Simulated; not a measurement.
# Density-of-states calculation of FeP2

The run: density-of-states calculation of FeP2 (3 atoms in the cell). Method and program: DFT PBE, spin-orbit coupling, plane waves, PAW.

The structure was built on a prototype by a generator; it need not be a known phase. Figures and captions count atoms from 1; the log counts them from 0 in places.

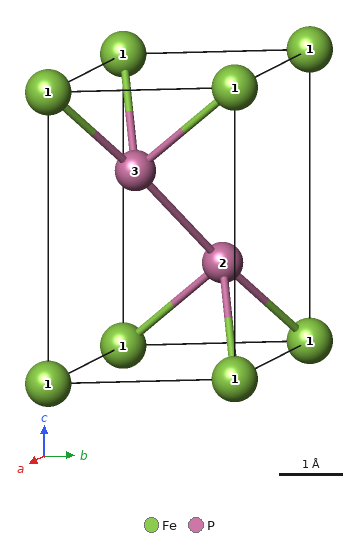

**Figure 1.** The structure (ball-and-stick view of the cell of the calculation, seen slightly off an axis; atoms are numbered from 1 in the order of the input). An atom can appear more than once, as a periodic image. Near neighbours in the periodic cell (some may lie outside the picture): Fe has 6 P at 2.31 Å; P has 3 Fe at 2.31 Å and 3 P at 2.46 Å.

## Input
```yaml
crystal:
  lattice:
    - [3.0082912807, 0.0, 0.0]
    - [-1.5041456404, 2.6052566711, 0.0]
    - [0.0, 0.0, 4.7904611554]
  atoms:
    - { symbol: Fe, position: [0.0, 0.0, 0.0], spin: 2.5, spin_axis: [1.0, 0.0, 0.0] }
    - { symbol: P, position: [0.3333333333, 0.6666666667, 0.3176722082] }
    - { symbol: P, position: [0.6666666667, 0.3333333333, 0.6823277918] }
basis:
  ecutwfc: 420
  ecutrho_ratio: 4
kpoints:
  mp_grid: { grid: [12, 12, 8] }
hamiltonian:
  xc: pbe
scf:
  occupations: { method: gaussian, width: 0.05 }
output:
  forces: true
  stress: true
  eigenvalues: true
  populations: true
  dos: { projected: true, de: 0.02 }
magnetization:
  noncollinear: true
  spin_orbit: true
```

Machine: 2 threads of Arm Neoverse V2, 24 GiB of memory available, shared host.

Launch command:
```bash
dft run input.yaml --threads 2 --pin off --max-ram 2662MiB --backend cpu --events-out ev --progress --plain --runs-dir out
```

## What the program printed
```
Warning: output.stress: scf.convergence.dr2_threshold = 1e-7 eV (the SCF's general default) is looser than the 3e-10 eV advised for a printed stress (1e-10 eV for each atom of the cell: 3). What an SCF threshold leaves in a stress goes as its square root, and in the free energy as the threshold itself, and one threshold admits the most on a small cell: of the crystals measured, under no hybrid functional and no lock of the moments, on runs that ended without the residual-converged pass, on stresses that held no estimate of that error, the worst erred by over 100 MPa in a component at 1e-7 eV an atom and by under 5 at 1e-10. Set scf.convergence.dr2_threshold to 3e-10 eV or tighter. The threshold is an SCF's pass mark: one that does not reach it within its budget of iterations ends unconverged, or closes short of it on a stop that the run arms, and scf.convergence.dr2_threshold's page says what that costs each kind of run
Engine: dft, aarch64-unknown-linux-gnu
Pseudopotentials: kind: paw_fr
Pseudopotential: Fe, paw_fr, valence charge 16, recommended cutoff 420 eV (normal), Fe.paw#standard-fr
Pseudopotential: P, paw_fr, valence charge 5, recommended cutoff 420 eV (normal), P.paw#standard-fr
Functional definition: PBE
  parameter kappa = 0.804
  parameter beta = 0.06672455060314922
  exchange = pbe_x(kappa = kappa, mu = beta*pi^2/3)
  correlation = pbe_c(beta = beta)
Crystal: 3 atoms, lattice volume = 37.545 Å³
Basis set: ecut = 420 eV, 713 PW (Γ), exchange–correlation on 48×48×72 points (8 copies of the dense FFT grid, shifted against one another)
Bands: 34, of which v1, the nominal top of the filled ones, is band 26 counted from 1 (25 counted from 0)
Symmetry: 4 space group operations
Magnetic group: BNS 12.58 (UNI 65), of the structure as read, at distance tolerance 3.3e-5 Å
k-points: 320 of 1152
Projection manifold: j_resolved (fully-relativistic pseudo-atomic orbitals)
Non-local potential: Fe, projectors of the file, l = 0: 3, l = 1: 4, l = 2: 6, l = 3: 2
Non-local potential: P, projectors of the file, l = 0: 2, l = 1: 4, l = 2: 4
PAW form: soft (Blöchl's): semilocal exchange-correlation on the pseudo side does not see the compensation charge
PAW one-centre angular grid: Fe, 590 points (default); XC on 64 Gauss nodes
PAW one-centre angular grid: P, 110 points (default); XC on 64 Gauss nodes
Initial density: superposition of atomic densities (chi_scale 0.1, normalization cell)
Starting moments: Σ|m| = 2.5 μB on 1 of 3 sites
Initial wavefunctions: pseudopotential atomic-orbital guess
Functional: x = pbe(κ = 0.804, μ = 0.2195149727645171), c = pbe(β = 0.06672455060314922)
SCF iter   1: F=—  HF=-5992.964527 eV  |F-HF|=—  |Δ(HF+E_count)|=         —  Δρ=1.26e-1  dr2=7.29e0  dr2_m=1.36e0  ethr=3.10e-3  |M|=1.19e0 ∫|m|=1.45e0 μB  |m|>n=0.0e0 m-floor=0.0e0 τ_xc=1.8e-12 mc-row=0.0e0  β_m=0.30  ⟨swp⟩=7.1  Hψ=55396  notcnv=0  defer=53
preconditioner: auto → none  [metal: Δε(μ)=0.007 eV  Ē_g=7.628 eV  σ=0.050 eV  W_gap=0.08  n_scr=8 (ndim 8)  ℏωp=25.7 eV  f_vac=0.000  D(μ)=1.99/eV (n_scr^D=22)  sad-step TF]
SCF iter   2: F=—  HF=-5992.691256 eV  |F-HF|=—  |Δ(HF+E_count)|=   2.73e-1  Δρ=8.98e-2  dr2=1.78e0  dr2_m=2.92e-1  ethr=3.10e-3  |M|=1.51e0 ∫|m|=1.77e0 μB  |m|>n=0.0e0 m-floor=0.0e0 τ_xc=2.5e-4 mc-row=0.0e0  β_m=0.30  ⟨swp⟩=3.0  Hψ=24317  notcnv=0  defer=832
SCF iter   3: F=—  HF=-5992.422557 eV  |F-HF|=—  |Δ(HF+E_count)|=   2.69e-1  Δρ=4.67e-2  dr2=1.52e-1  dr2_m=1.88e-1  ethr=3.10e-3  |M|=1.43e0 ∫|m|=1.70e0 μB  |m|>n=0.0e0 m-floor=0.0e0 τ_xc=3.6e-4 mc-row=0.0e0  β_m=0.30  ⟨swp⟩=2.5  Hψ=18976  notcnv=0  defer=837
SCF iter   4: F=—  HF=-5992.433021 eV  |F-HF|=—  |Δ(HF+E_count)|=   1.05e-2  Δρ=3.80e-2  dr2=2.61e-2  dr2_m=1.25e-1  ethr=5.85e-4  |M|=1.38e0 ∫|m|=1.66e0 μB  |m|>n=0.0e0 m-floor=0.0e0 τ_xc=4.4e-4 mc-row=0.0e0  β_m=0.30  ⟨swp⟩=2.6  Hψ=17923  notcnv=0  defer=833
SCF iter   5: F=—  HF=-5992.448067 eV  |F-HF|=—  |Δ(HF+E_count)|=   1.50e-2  Δρ=2.99e-2  dr2=3.69e-3  dr2_m=7.68e-2  ethr=1.01e-4  |M|=1.36e0 ∫|m|=1.64e0 μB  |m|>n=0.0e0 m-floor=0.0e0 τ_xc=5.0e-4 mc-row=0.0e0  β_m=0.30  ⟨swp⟩=2.3  Hψ=16247  notcnv=0  defer=833
SCF iter   6: F=—  HF=-5992.459459 eV  |F-HF|=—  |Δ(HF+E_count)|=   1.14e-2  Δρ=2.55e-2  dr2=1.70e-4  dr2_m=5.59e-2  ethr=1.42e-5  |M|=1.33e0 ∫|m|=1.61e0 μB  |m|>n=0.0e0 m-floor=0.0e0 τ_xc=5.4e-4 mc-row=0.0e0  β_m=0.30  ⟨swp⟩=2.0  Hψ=14294  notcnv=0  defer=833
SCF iter   7: F=—  HF=-5992.466833 eV  |F-HF|=—  |Δ(HF+E_count)|=   7.37e-3  Δρ=2.13e-2  dr2=4.10e-5  dr2_m=3.91e-2  ethr=6.53e-7  |M|=1.31e0 ∫|m|=1.58e0 μB  |m|>n=0.0e0 m-floor=0.0e0 τ_xc=5.7e-4 mc-row=0.0e0  β_m=0.30  ⟨swp⟩=2.0  Hψ=19640  notcnv=0  defer=829
SCF iter   8: F=—  HF=-5992.471560 eV  |F-HF|=—  |Δ(HF+E_count)|=   4.73e-3  Δρ=1.79e-2  dr2=4.20e-6  dr2_m=2.75e-2  ethr=1.58e-7  |M|=1.29e0 ∫|m|=1.56e0 μB  |m|>n=0.0e0 m-floor=0.0e0 τ_xc=5.9e-4 mc-row=0.0e0  β_m=0.30  ⟨swp⟩=2.0  Hψ=19733  notcnv=0  defer=823
Mixer restart at iter 8: flushing history
spin-set hold released at iteration 8 (site moments contracting): the magnetisation degrees of freedom join the quasi-Newton model from the next iteration; the mixer history was flushed
SCF iter   9: F=—  HF=-5992.474628 eV  |F-HF|=—  |Δ(HF+E_count)|=   3.07e-3  Δρ=1.52e-2  dr2=8.70e-5  dr2_m=1.98e-2  ethr=1.61e-8  |M|=1.28e0 ∫|m|=1.54e0 μB  |m|>n=0.0e0 m-floor=0.0e0 τ_xc=6.0e-4 mc-row=0.0e0  β_m=0.41  ⟨swp⟩=3.0  Hψ=22569  notcnv=0  defer=800
SCF iter  10: F=—  HF=-5992.484542 eV  |F-HF|=—  |Δ(HF+E_count)|=   9.91e-3  Δρ=1.08e-2  dr2=5.11e-2  dr2_m=1.48e-3  ethr=1.61e-8  |M|=1.25e0 ∫|m|=1.49e0 μB  |m|>n=0.0e0 m-floor=0.0e0 τ_xc=6.2e-4 mc-row=0.0e0  β_m=0.38  ⟨swp⟩=4.2  Hψ=32915  notcnv=0  defer=804
SCF iter  11: F=—  HF=-5992.480770 eV  |F-HF|=—  |Δ(HF+E_count)|=   3.77e-3  Δρ=1.90e-3  dr2=7.69e-4  dr2_m=3.09e-4  ethr=1.61e-8  |M|=1.21e0 ∫|m|=1.43e0 μB  |m|>n=0.0e0 m-floor=0.0e0 τ_xc=6.3e-4 mc-row=0.0e0  β_m=0.55  ⟨swp⟩=4.0  Hψ=32545  notcnv=0  defer=820
SCF iter  12: F=—  HF=-5992.481103 eV  |F-HF|=—  |Δ(HF+E_count)|=   3.33e-4  Δρ=1.15e-3  dr2=1.29e-4  dr2_m=1.14e-4  ethr=1.61e-8  |M|=1.22e0 ∫|m|=1.43e0 μB  |m|>n=0.0e0 m-floor=0.0e0 τ_xc=6.3e-4 mc-row=0.0e0  β_m=0.77  ⟨swp⟩=2.7  Hψ=21787  notcnv=0  defer=845
SCF iter  13: F=—  HF=-5992.481248 eV  |F-HF|=—  |Δ(HF+E_count)|=   1.45e-4  Δρ=2.11e-4  dr2=4.31e-6  dr2_m=3.85e-6  ethr=1.61e-8  |M|=1.21e0 ∫|m|=1.42e0 μB  |m|>n=0.0e0 m-floor=0.0e0 τ_xc=6.3e-4 mc-row=0.0e0  β_m=0.77  ⟨swp⟩=3.1  Hψ=21484  notcnv=0  defer=846
SCF iter  14: F=—  HF=-5992.481250 eV  |F-HF|=—  |Δ(HF+E_count)|=   2.28e-6  Δρ=4.85e-5  dr2=7.52e-7  dr2_m=1.41e-7  ethr=1.61e-8  |M|=1.21e0 ∫|m|=1.42e0 μB  |m|>n=0.0e0 m-floor=0.0e0 τ_xc=6.3e-4 mc-row=0.0e0  β_m=0.77  ⟨swp⟩=2.0  Hψ=15714  notcnv=0  defer=848
SCF iter  15: F=—  HF=-5992.481250 eV  |F-HF|=—  |Δ(HF+E_count)|=   1.46e-7  Δρ=1.98e-5  dr2=4.39e-7  dr2_m=1.99e-8  ethr=2.89e-9  |M|=1.21e0 ∫|m|=1.42e0 μB  |m|>n=0.0e0 m-floor=0.0e0 τ_xc=6.3e-4 mc-row=0.0e0  β_m=0.64  ⟨swp⟩=2.7  Hψ=18401  notcnv=0  defer=848
SCF iter  16: F=-5992.481250 eV  HF=-5992.481250 eV  |F-HF|=4.56e-9  |Δ(HF+E_count)|=   9.81e-8  Δρ=8.55e-6  dr2=2.97e-9  dr2_m=6.41e-9  ethr=3.85e-10  |M|=1.21e0 ∫|m|=1.42e0 μB  |m|>n=0.0e0 m-floor=0.0e0 τ_xc=6.3e-4 mc-row=0.0e0  ⟨swp⟩=8.9  Hψ=47805  notcnv=0
SCF 1 converged in 16 iterations: F = -5992.481250 eV  dr2 = 2.97e-9
  greatest PAW one-centre occupation: 1.000 electrons in one spin orbital (limit 2), on the Fe atom at site 0 (counted from 0), in its partial waves of l = 0
```

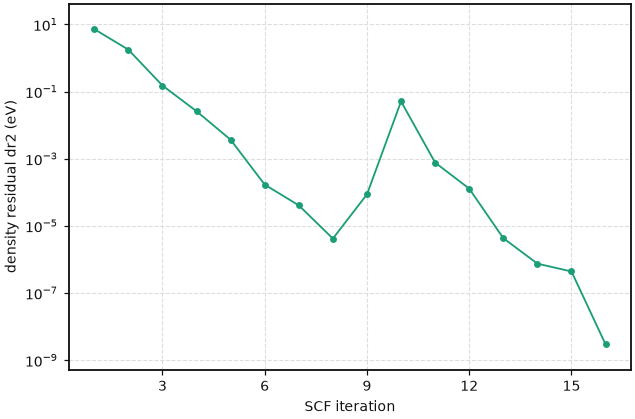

**Figure 2.** Convergence of the self-consistent field: density residual dr2 against the SCF iteration. The residual falls unevenly and jumps up by a factor of two or more 2 times on the way down.

```
SCF converged after 16 iterations
Magnetization: |M| = 1.2111 μB,  M = (+1.2111, +0.0000, +0.0000) μB
Absolute magnetization: 1.4168 μB (∫|m|, with the PAW one-centre terms)
  site 0: m = (+1.2566, +0.0000, +0.0000) μB, |m| = 1.2566 μB  (R = 0.95 Å)
  site 1: m = (-0.0186, -0.0000, +0.0000) μB, |m| = 0.0186 μB  (R = 0.95 Å)
  site 2: m = (-0.0186, -0.0000, -0.0000) μB, |m| = 0.0186 μB  (R = 0.95 Å)
Free energy (F): -5992.481250 eV
Harris-Foulkes:  -5992.481250 eV  (|F-HF|=4.56e-9)
Internal energy: -5992.479654 eV  (E = F + TS)
E sigma→0 (E₀):  -5992.480452 eV
Entropy (-TS):   -0.001596 eV (-0.532 meV/atom)
Fermi energy:    14.374177 eV
--- Per-component energies (eV) ---
  E_band       = -209.227290
  E_kinetic    = 500.262243
  E_local      = -3113.249602  (includes V_loc(G=0)·N_el)
  E_nonlocal   = 282.141812
  E_hartree    = 1355.914110
  E_xc         = -244.167799
  E_vxc        = -277.995293  (∫ρ·V_xc dr)
  E_paw        = -2503.912936  (= ΣΔE_a)
  E_vpaw       = -312.217250  (= ΣTr[D̂ρ^β])
  E_aug_tail   = 0.000915  (compensation charges beyond the density's cutoff)
  E_ewald      = -2269.468395
  E_smearing   = -0.001596  (= −TS)
  E_closure    = -0.000000  (closes the sum)
  Σ components = -5992.481250   (vs F -5992.481250, Δ=0.00e0)
--- Forces (eV/Å), atoms counted from 1 ---
  atom   1  Fe    -0.00000000     0.00000000    -0.00000000
  atom   2  P      0.00000000    -0.00010800     0.00164396
  atom   3  P     -0.00000000     0.00010800    -0.00164396
  max |Σ_I F_I| component: 5.20e-18 eV/Å
--- Stress (GPa, compression-positive) ---
        0.012169      -0.000000      -0.000000
       -0.000000       0.014521       0.000803
       -0.000000       0.000803       0.048923
  P = ⅓ Tr σ = 0.0252 GPa (0.252 kbar)
--- Band table (eV; the first three rows and the last of 320) ---
  k-point 0: bands = ["-73.3874", "-71.9233", "-40.2176", "-39.8728", "-38.9588", "-38.1802", "-37.7574", "-37.5501", "-1.4509", "-1.4449", "4.2216", "4.2724", "6.6120", "6.7242", "11.3827", "11.3829", "12.2053", "12.2318", "12.2628", "12.5858", "12.5922", "13.5638", "13.6094", "13.6385", "16.8758", "16.8758", "17.1205", "17.1206", "17.9072", "17.9072", "17.9819", "17.9820", "20.1041", "20.1243"]
  k-point 1: bands = ["-73.3874", "-71.9233", "-40.2176", "-39.8728", "-38.9588", "-38.1802", "-37.7574", "-37.5501", "-1.3801", "-1.3742", "3.6960", "3.7281", "7.2847", "7.3921", "11.3938", "11.3941", "12.1909", "12.2464", "12.2618", "12.5759", "12.5818", "13.4983", "13.6000", "13.6114", "16.6797", "16.6797", "16.8417", "16.8417", "18.2208", "18.2209", "18.3005", "18.3005", "19.6882", "19.7272"]
  k-point 2: bands = ["-73.3874", "-71.9233", "-40.2176", "-39.8728", "-38.9588", "-38.1802", "-37.7574", "-37.5501", "-1.1858", "-1.1801", "2.8153", "2.8353", "8.5521", "8.6996", "11.4209", "11.4212", "12.0840", "12.2817", "12.2865", "12.5529", "12.5574", "13.2094", "13.5808", "13.5827", "16.3588", "16.3588", "16.4449", "16.4449", "18.6192", "18.7713", "18.7772", "18.8559", "18.9131", "18.9146"]
  k-point 319: bands = ["-73.3828", "-71.9184", "-40.2282", "-39.9057", "-38.9668", "-38.1949", "-37.8006", "-37.5617", "2.4796", "2.4819", "4.7440", "4.7532", "7.7299", "7.7778", "8.4388", "8.5878", "9.6420", "9.7681", "10.9667", "11.4812", "11.8677", "12.3297", "12.3856", "12.9744", "13.0817", "14.0824", "14.1214", "14.2670", "15.1240", "15.3541", "17.8465", "18.1727", "18.9052", "19.1295"]
--- Löwdin populations: 3 sites ---
  site symbol       q [e]
     0     Fe     15.6893
     1      P      4.9839
     2      P      4.9839
  spilling = 0.013185 (of n_electrons = 26.000000)
```

## File populations.tsv
```
# site	symbol	l	j	q
# orbitals = lowdin
# n_electrons = 26.000000
# spilling = 0.013185
0	Fe	0_3S	0.5	1.978366
0	Fe	0_4S	0.5	0.555890
0	Fe	1_3P	0.5	1.997626
0	Fe	1_3P	1.5	3.994932
0	Fe	2_3D	1.5	2.916264
0	Fe	2_3D	2.5	4.246256
1	P	0_3S	0.5	1.611346
1	P	1_3P	0.5	1.130914
1	P	1_3P	1.5	2.241668
2	P	0_3S	0.5	1.611346
2	P	1_3P	0.5	1.130914
2	P	1_3P	1.5	2.241668
```

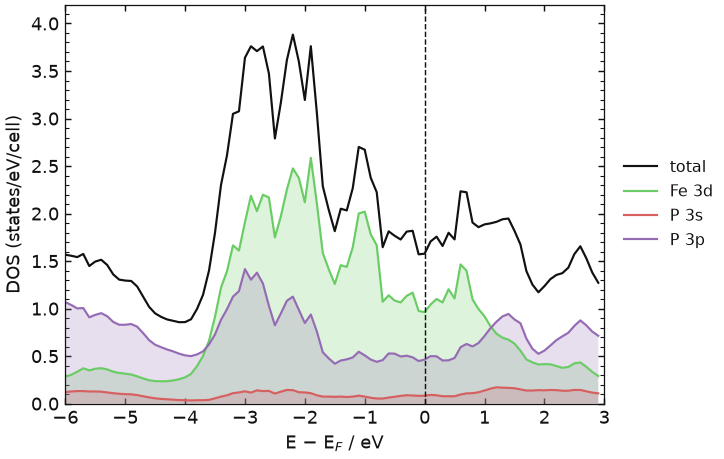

**Figure 3.** Density of states (projected on Löwdin-orthogonalised atomic shells), with energies from the Fermi level. There are states at the Fermi level: a metal at this level of theory.

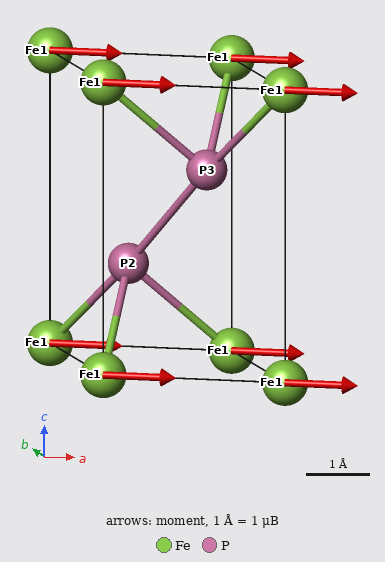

**Figure 4.** Magnetic moments of the sites as red arrows (ball-and-stick view of the cell of the calculation, seen slightly off an axis; atoms are numbered from 1 in the order of the input); small moments hardly show. Site moments: Fe1 (1.21 μB). They are counted near the atoms and needn't add up to the moment of the cell.

## Key numbers

- outcome: converged
- space group (tolerance 0.01 Å): P-3m1 (164)
- electrons treated: 26
- free energy: −5992.4813 eV
- Fermi energy: 14.374 eV
- gap on the k-point mesh: none (metallic)
- net moment of the cell: 1.21 μB
- integrated absolute moment: 1.42 μB
- pressure: 0.03 GPa
- largest force (length of the vector): 0.002 eV/Å
- wall time: 1.7 min (CPU time 3.3 min)
- peak memory: 0.96 GiB

## Remarks

Warnings of the run: the SCF threshold is looser than advised for the printed stress.
